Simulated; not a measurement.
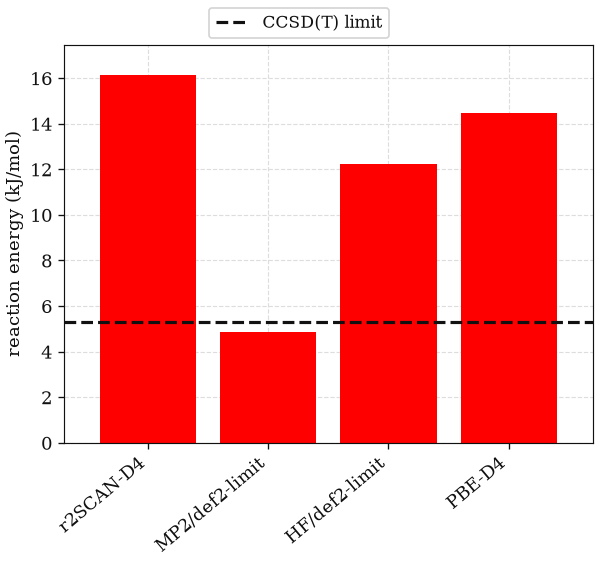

Electronic reaction energy of C₂H₆FIn (C[CH2][InH][F]) + SiNH₂Cl (N[Si]Cl) [singlet] → C₂H₈InN (C[CH2][InH][NH2]) + SiClF (F[Si]Cl) [singlet] (SMILES in brackets) at several levels (functionals in def2-TZVPP unless a basis is named), isolated molecules at PBE0-D4 triple-zeta geometries, minima by their frequencies, no zero-point or thermal terms. The line is frozen-core CCSD(T) at the basis limit (MP2 extrapolated from triple and quadruple zeta, plus CCSD(T) less MP2 in a smaller set). Core potentials past Kr.

**Which level comes closest to the line (CCSD(T) limit), and which misses most?**

Closest MP2/def2-limit (4.9 kJ/mol), against 5.3 kJ/mol; farthest r2SCAN-D4 (16.2 kJ/mol).

**Give the values.**

```
         level  kJ/mol  less CCSD(T) limit
     r2SCAN-D4    16.2                10.9
MP2/def2-limit     4.9                −0.4
 HF/def2-limit    12.2                 7.0
        PBE-D4    14.5                 9.2
 CCSD(T) limit     5.3                 0.0
```

Note: outer-core shells are correlated without core-valence functions, which makes the correlated values less sure; spin-orbit coupling is left out, and with In it can shift these values; one conformer of each flexible molecule.
